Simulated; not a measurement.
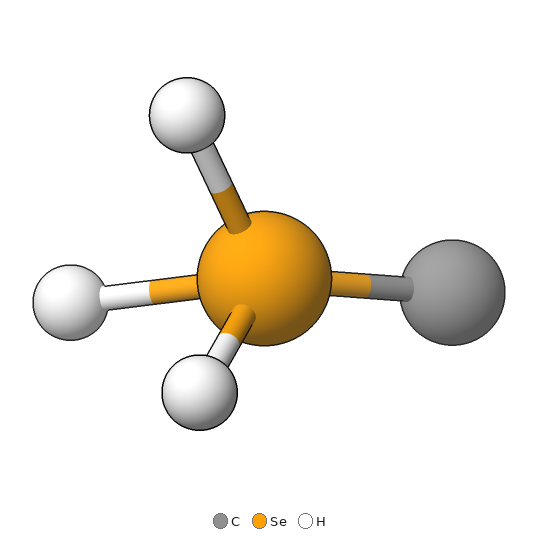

Charge −1, singlet. The computed structure is the end point of a PBE0-D4/def2-TZVPD optimisation. No frequency run is at hand to confirm it as a minimum. Method: RHF-CCSD(T), frozen core/def2-TZVPPD.

> Estimate the T1 diagnostic.

0.020.

Run time: the CCSD(T)/def2-TZVPPD run behind this (5 atoms in its input) took 23 s (wall time) on 2 threads of Arm Neoverse V2. The host was shared, and the program was a development build.
